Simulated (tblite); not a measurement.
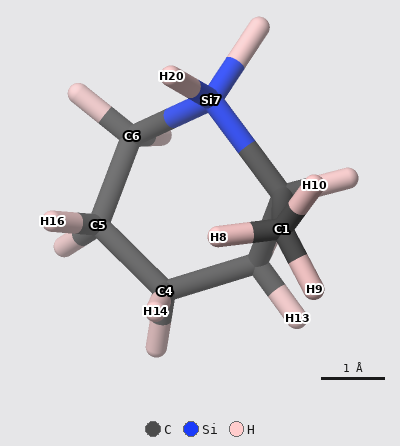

Fig. 1: The structure as given in the input (stick view, seen at a tilt; atoms are numbered from 1 in the order of the input).

## Saddle-point search of C$_{6}$H$_{14}$Si

System: C$_{6}$H$_{14}$Si.
Method: GFN2-xTB saddle search (eigenvector following) and harmonic vibrations, gas phase (tblite 0.8.0).

### Log
```
step      E/eV     max force
  0    -590.75667   0.0473
  1    -590.76570   0.0907
  2    -590.76080   0.0234
  3    -590.76540   0.0361
  4    -590.76845   0.0474
  5    -590.76973   0.0551
  6    -590.76989   0.0062
  7    -590.76988   0.0020
lowest wavenumbers (cm-1): -82.2 151.5 213.6 245.0 266.7 298.6
```

### Trajectory as extended XYZ (Å, eV, eV/Å), 8 frames, from step=0 to step=7
```
21
Properties=species:S:1:pos:R:3:forces:R:3 step=0 energy=-590.75667
C     2.0714   -0.4939    0.7435    0.0430  -0.0080  -0.0180
C     1.2520   -0.0259   -0.4582   -0.0200  -0.0100  -0.0010
C     0.1783   -1.0511   -0.8421    0.0240   0.0080   0.0080
C    -0.9113   -1.2245    0.2141   -0.0250  -0.0070   0.0000
C    -1.8456   -0.0128    0.4210    0.0280   0.0100  -0.0220
C    -1.4401    1.2672   -0.3166   -0.0030   0.0030   0.0170
Si    0.4117    1.6645   -0.1610    0.0020  -0.0060   0.0080
H     1.5016   -0.4218    1.6658   -0.0070  -0.0150   0.0230
H     2.3862   -1.5303    0.6179    0.0120   0.0140  -0.0150
H     2.9630    0.1203    0.8551   -0.0290   0.0120  -0.0020
H     1.9384    0.0454   -1.3084    0.0040  -0.0010  -0.0010
H    -0.2753   -0.7615   -1.7923   -0.0010   0.0000  -0.0010
H     0.6584   -2.0233   -0.9965   -0.0170  -0.0090  -0.0010
H    -0.4284   -1.4737    1.1598    0.0000   0.0000   0.0100
H    -1.5148   -2.0921   -0.0659   -0.0010   0.0180   0.0080
H    -1.9036    0.2088    1.4887    0.0290   0.0070   0.0030
H    -2.8559   -0.2859    0.1043   -0.0070   0.0140   0.0030
H    -1.6911    1.1681   -1.3734   -0.0020  -0.0130  -0.0270
H    -2.0506    2.0881    0.0622    0.0070  -0.0050  -0.0220
H     0.7434    2.1942    1.1670   -0.0180  -0.0100   0.0150
H     0.8121    2.6402   -1.1849   -0.0200   0.0010   0.0150
21
Properties=species:S:1:pos:R:3:forces:R:3 step=1 energy=-590.76570
C     2.0865   -0.4957    0.7312    0.0340  -0.0250   0.0370
C     1.2475   -0.0293   -0.4572    0.0030  -0.0060   0.0030
C     0.1739   -1.0572   -0.8323   -0.0020  -0.0020   0.0010
C    -0.9236   -1.2198    0.2186   -0.0050   0.0020   0.0040
C    -1.8402    0.0049    0.4281   -0.0100   0.0100   0.0100
C    -1.4393    1.2633   -0.3452   -0.0120   0.0000  -0.0100
Si    0.4072    1.6596   -0.1476   -0.0030   0.0080   0.0080
H     1.5057   -0.4947    1.6532    0.0550  -0.0090  -0.0640
H     2.4639   -1.5079    0.5659   -0.0190   0.0880   0.0110
H     2.9386    0.1694    0.8720   -0.0590  -0.0470   0.0020
H     1.9248    0.0478   -1.3148   -0.0050   0.0020   0.0000
H    -0.2754   -0.7753   -1.7870    0.0010  -0.0040   0.0020
H     0.6495   -2.0332   -0.9767   -0.0010   0.0010   0.0040
H    -0.4495   -1.4814    1.1659   -0.0060   0.0000  -0.0010
H    -1.5377   -2.0768   -0.0694   -0.0020   0.0060  -0.0010
H    -1.8608    0.2512    1.4928    0.0070   0.0000  -0.0270
H    -2.8636   -0.2627    0.1479    0.0200   0.0110   0.0140
H    -1.6706    1.1292   -1.4038    0.0060  -0.0040   0.0190
H    -2.0606    2.0918   -0.0019    0.0100  -0.0170  -0.0180
H     0.7016    2.1581    1.2023   -0.0110  -0.0110  -0.0090
H     0.8223    2.6587   -1.1419    0.0010  -0.0030   0.0160
21
Properties=species:S:1:pos:R:3:forces:R:3 step=2 energy=-590.76080
C     2.0749   -0.4947    0.7419    0.0120   0.0020  -0.0120
C     1.2510   -0.0284   -0.4571   -0.0080  -0.0020  -0.0010
C     0.1773   -1.0535   -0.8398    0.0070   0.0020   0.0040
C    -0.9158   -1.2236    0.2137   -0.0100  -0.0020   0.0000
C    -1.8415   -0.0063    0.4245    0.0120   0.0030  -0.0070
C    -1.4391    1.2662   -0.3252    0.0020  -0.0010   0.0030
Si    0.4109    1.6622   -0.1592    0.0000  -0.0050   0.0030
H     1.4971   -0.4558    1.6615   -0.0070  -0.0120   0.0140
H     2.4198   -1.5186    0.5996    0.0160  -0.0050  -0.0130
H     2.9463    0.1436    0.8706   -0.0040   0.0140  -0.0010
H     1.9365    0.0441   -1.3082   -0.0010   0.0010  -0.0020
H    -0.2743   -0.7643   -1.7912    0.0000  -0.0020   0.0000
H     0.6541   -2.0275   -0.9925   -0.0060  -0.0040   0.0030
H    -0.4368   -1.4801    1.1597   -0.0030  -0.0020   0.0040
H    -1.5245   -2.0856   -0.0709   -0.0040   0.0080   0.0010
H    -1.8821    0.2230    1.4912    0.0160   0.0100   0.0070
H    -2.8576   -0.2754    0.1235   -0.0070   0.0060   0.0070
H    -1.6868    1.1567   -1.3819    0.0020  -0.0120  -0.0200
H    -2.0513    2.0896    0.0441   -0.0040   0.0030  -0.0150
H     0.7321    2.1855    1.1736   -0.0120  -0.0070   0.0150
H     0.8097    2.6430   -1.1779   -0.0020   0.0060   0.0100
21
Properties=species:S:1:pos:R:3:forces:R:3 step=3 energy=-590.76540
C     2.0842   -0.4955    0.7338    0.0130  -0.0110   0.0120
C     1.2481   -0.0296   -0.4569    0.0010  -0.0030   0.0010
C     0.1746   -1.0569   -0.8337   -0.0010  -0.0010   0.0010
C    -0.9228   -1.2207    0.2170   -0.0030   0.0010   0.0020
C    -1.8397    0.0034    0.4281   -0.0030   0.0060   0.0050
C    -1.4391    1.2639   -0.3416   -0.0050   0.0000  -0.0080
Si    0.4080    1.6599   -0.1507   -0.0020   0.0040   0.0050
H     1.5027   -0.4935    1.6536    0.0220  -0.0080  -0.0260
H     2.4609   -1.5064    0.5706   -0.0020   0.0360  -0.0010
H     2.9353    0.1679    0.8764   -0.0210  -0.0130   0.0010
H     1.9273    0.0465   -1.3130   -0.0040   0.0020  -0.0010
H    -0.2746   -0.7735   -1.7880    0.0000  -0.0030   0.0010
H     0.6500   -2.0327   -0.9794   -0.0010   0.0000   0.0050
H    -0.4487   -1.4831    1.1641   -0.0050  -0.0020   0.0000
H    -1.5369   -2.0774   -0.0717   -0.0030   0.0040  -0.0020
H    -1.8615    0.2468    1.4929    0.0080   0.0050  -0.0100
H    -2.8622   -0.2636    0.1461    0.0070   0.0070   0.0110
H    -1.6743    1.1341   -1.3995    0.0050  -0.0060   0.0060
H    -2.0582    2.0916    0.0068    0.0030  -0.0080  -0.0160
H     0.7076    2.1640    1.1956   -0.0100  -0.0090  -0.0010
H     0.8193    2.6548   -1.1504    0.0030   0.0010   0.0130
21
Properties=species:S:1:pos:R:3:forces:R:3 step=4 energy=-590.76845
C     2.0889   -0.4938    0.7295    0.0040  -0.0040   0.0080
C     1.2455   -0.0287   -0.4559    0.0000   0.0000   0.0000
C     0.1739   -1.0592   -0.8296   -0.0020  -0.0020   0.0000
C    -0.9313   -1.2209    0.2138   -0.0100  -0.0030   0.0120
C    -1.8321    0.0135    0.4385   -0.0200   0.0050   0.0170
C    -1.4394    1.2594   -0.3585   -0.0180  -0.0040  -0.0060
Si    0.4039    1.6597   -0.1465    0.0000   0.0070   0.0030
H     1.5046   -0.5191    1.6466    0.0120  -0.0050  -0.0130
H     2.4883   -1.4928    0.5517    0.0000   0.0170  -0.0010
H     2.9244    0.1859    0.8853   -0.0100  -0.0070   0.0000
H     1.9204    0.0504   -1.3153   -0.0020   0.0010   0.0000
H    -0.2703   -0.7823   -1.7882    0.0010  -0.0020   0.0030
H     0.6506   -2.0356   -0.9670   -0.0010   0.0010   0.0020
H    -0.4669   -1.5047    1.1602   -0.0120   0.0040  -0.0130
H    -1.5553   -2.0649   -0.0924    0.0060   0.0160   0.0040
H    -1.8193    0.2729    1.5009    0.0040  -0.0090  -0.0460
H    -2.8661   -0.2481    0.1912    0.0420   0.0140   0.0170
H    -1.6653    1.1042   -1.4152    0.0050  -0.0020   0.0210
H    -2.0663    2.0905   -0.0324    0.0090  -0.0150  -0.0130
H     0.6807    2.1477    1.2109   -0.0070  -0.0070  -0.0070
H     0.8311    2.6660   -1.1278    0.0000  -0.0030   0.0110
21
Properties=species:S:1:pos:R:3:forces:R:3 step=5 energy=-590.76973
C     2.0908   -0.4912    0.7280    0.0160  -0.0090   0.0210
C     1.2431   -0.0277   -0.4545    0.0000  -0.0010   0.0000
C     0.1740   -1.0615   -0.8265   -0.0020  -0.0030   0.0000
C    -0.9404   -1.2221    0.2080   -0.0140  -0.0080   0.0170
C    -1.8213    0.0237    0.4511   -0.0240  -0.0050   0.0180
C    -1.4397    1.2545   -0.3732   -0.0180  -0.0080   0.0000
Si    0.4000    1.6602   -0.1461    0.0010   0.0040   0.0000
H     1.5007   -0.5464    1.6408    0.0250   0.0000  -0.0290
H     2.5160   -1.4777    0.5355   -0.0130   0.0370   0.0110
H     2.9091    0.2064    0.9000   -0.0270  -0.0270  -0.0010
H     1.9157    0.0532   -1.3156    0.0000   0.0010   0.0000
H    -0.2640   -0.7903   -1.7896    0.0020  -0.0010   0.0020
H     0.6522   -2.0383   -0.9558   -0.0010   0.0020   0.0000
H    -0.4885   -1.5328    1.1525   -0.0170   0.0080  -0.0230
H    -1.5763   -2.0492   -0.1203    0.0140   0.0230   0.0090
H    -1.7693    0.2967    1.5092    0.0010  -0.0150  -0.0530
H    -2.8659   -0.2306    0.2429    0.0510   0.0130   0.0150
H    -1.6601    1.0745   -1.4268    0.0030   0.0020   0.0180
H    -2.0731    2.0880   -0.0670    0.0060  -0.0090  -0.0040
H     0.6557    2.1363    1.2195   -0.0010  -0.0020  -0.0050
H     0.8412    2.6742   -1.1123   -0.0010  -0.0020   0.0030
21
Properties=species:S:1:pos:R:3:forces:R:3 step=6 energy=-590.76989
C     2.1021   -0.4933    0.7170   -0.0020   0.0000   0.0000
C     1.2415   -0.0287   -0.4560    0.0010  -0.0010   0.0000
C     0.1709   -1.0643   -0.8197    0.0000   0.0000   0.0010
C    -0.9412   -1.2167    0.2185   -0.0020  -0.0010   0.0030
C    -1.8310    0.0257    0.4414    0.0000  -0.0030   0.0020
C    -1.4398    1.2560   -0.3782    0.0000   0.0000   0.0010
Si    0.3989    1.6572   -0.1351    0.0000   0.0010   0.0000
H     1.5208   -0.5580    1.6335    0.0020   0.0000  -0.0020
H     2.5321   -1.4746    0.5160   -0.0010   0.0020   0.0000
H     2.9164    0.2079    0.8867   -0.0010   0.0000   0.0000
H     1.9054    0.0558   -1.3234   -0.0010   0.0000   0.0020
H    -0.2692   -0.7990   -1.7834    0.0000   0.0000   0.0010
H     0.6485   -2.0419   -0.9439    0.0000   0.0000   0.0000
H    -0.4862   -1.5077    1.1670   -0.0030   0.0020  -0.0050
H    -1.5712   -2.0532   -0.0946    0.0020   0.0040   0.0020
H    -1.7981    0.3005    1.4982   -0.0010  -0.0010  -0.0050
H    -2.8695   -0.2322    0.2160    0.0050   0.0000   0.0000
H    -1.6502    1.0769   -1.4335    0.0000   0.0000   0.0020
H    -2.0743    2.0902   -0.0779    0.0000   0.0000   0.0000
H     0.6453    2.1179    1.2374    0.0000  -0.0010  -0.0020
H     0.8488    2.6814   -1.0861   -0.0010  -0.0020   0.0020
21
Properties=species:S:1:pos:R:3:forces:R:3 step=7 energy=-590.76988
C     2.0993   -0.4927    0.7198    0.0000   0.0000   0.0000
C     1.2418   -0.0285   -0.4555    0.0000   0.0000   0.0000
C     0.1717   -1.0637   -0.8213    0.0000   0.0000   0.0000
C    -0.9413   -1.2179    0.2157    0.0010   0.0000  -0.0010
C    -1.8280    0.0254    0.4441    0.0000   0.0010  -0.0010
C    -1.4399    1.2555   -0.3771    0.0000   0.0000   0.0000
Si    0.3990    1.6579   -0.1381    0.0000   0.0000   0.0000
H     1.5157   -0.5568    1.6348    0.0000   0.0000   0.0000
H     2.5293   -1.4743    0.5203    0.0000   0.0000   0.0000
H     2.9133    0.2083    0.8912    0.0000   0.0000   0.0000
H     1.9079    0.0552   -1.3213    0.0000   0.0000   0.0000
H    -0.2675   -0.7973   -1.7849    0.0000   0.0000   0.0000
H     0.6495   -2.0412   -0.9463    0.0000   0.0000   0.0000
H    -0.4880   -1.5145    1.1629    0.0010   0.0000   0.0010
H    -1.5731   -2.0512   -0.1018   -0.0010  -0.0010  -0.0010
H    -1.7891    0.2999    1.5006    0.0000   0.0000   0.0020
H    -2.8679   -0.2313    0.2244   -0.0010   0.0000   0.0000
H    -1.6528    1.0758   -1.4317    0.0000   0.0000   0.0000
H    -2.0741    2.0895   -0.0756    0.0000   0.0000   0.0000
H     0.6474    2.1225    1.2326    0.0000   0.0000   0.0000
H     0.8470    2.6794   -1.0927    0.0000   0.0000   0.0000
```

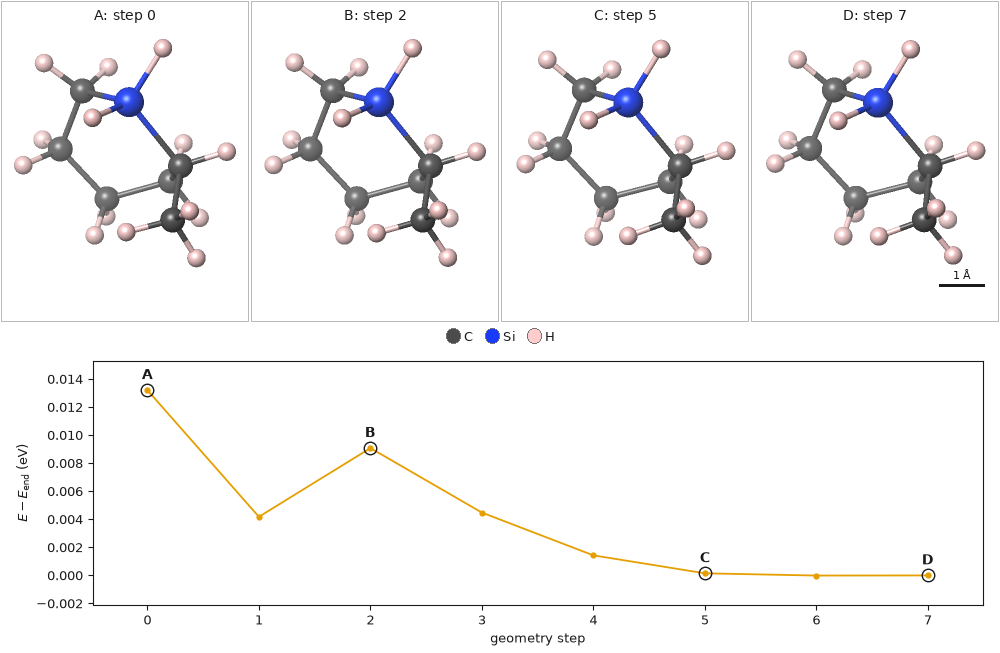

Fig. 2: Frames of the saddle-point search (ball-and-stick view, seen at a tilt) above the curves, on which the letters mark them (steps are counted from 0).

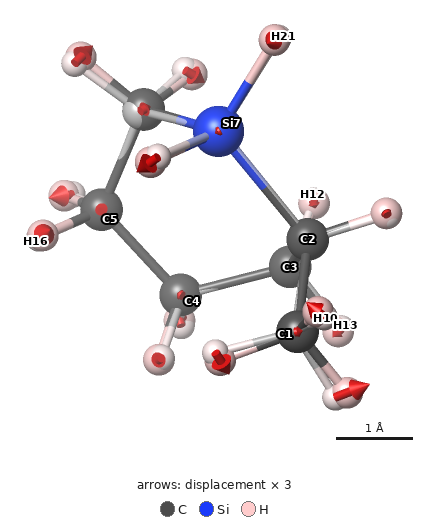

Fig. 3: Start (faint) and end (solid) with the displacements as red arrows, magnified 3 times (ball-and-stick view, seen at a tilt). The two geometries are laid on each other by the best rigid fit. The atom that moves furthest after the best rigid fit is H9 (0.18 Å). Largest moves by element: H 0.18 Å, C 0.06 Å, Si 0.03 Å. Among the angles that change: C5–C6–Si7 113.2° → 110.4°. The energy falls by 0.013 eV in 7 geometry steps. Largest force component: 0.043 eV/Å at the start, 0.002 eV/Å at the end. (Atoms are counted from 1 in the order of the input.)

This output came from the following input.

### Input file
```
{"job": {"xc": "GFN2-xTB", "basis": "xTB", "kind": "saddle"}, "charge": 0, "multiplicity": 1}
C      2.071437    -0.493884     0.743507
C      1.252015    -0.025918    -0.458236
C      0.178319    -1.051144    -0.842116
C     -0.911252    -1.224461     0.214090
C     -1.845635    -0.012799     0.421026
C     -1.440149     1.267157    -0.316555
Si     0.411712     1.664459    -0.161017
H      1.501616    -0.421756     1.665802
H      2.386244    -1.530324     0.617902
H      2.963028     0.120315     0.855052
H      1.938419     0.045449    -1.308443
H     -0.275253    -0.761547    -1.792301
H      0.658422    -2.023254    -0.996540
H     -0.428383    -1.473703     1.159776
H     -1.514801    -2.092121    -0.065859
H     -1.903593     0.208794     1.488720
H     -2.855903    -0.285866     0.104268
H     -1.691079     1.168116    -1.373359
H     -2.050620     2.088148     0.062186
H      0.743366     2.194153     1.166998
H      0.812091     2.640186    -1.184901
```

The first line tells a small driver script what to run in tblite; the rest is the geometry in Å.

Launched with:
```bash
OMP_NUM_THREADS=1 python <driver script> task.json out
```

### Key numbers

- outcome: converged
- total energy: −590.7699 eV
- point group: C1
- hardware: 1 CPU thread, shared host
- wall time: 2.3 s
- peak memory: 0.2 GiB

Hardware used: one thread of AMD EPYC 9R45. The machine was shared with other jobs.
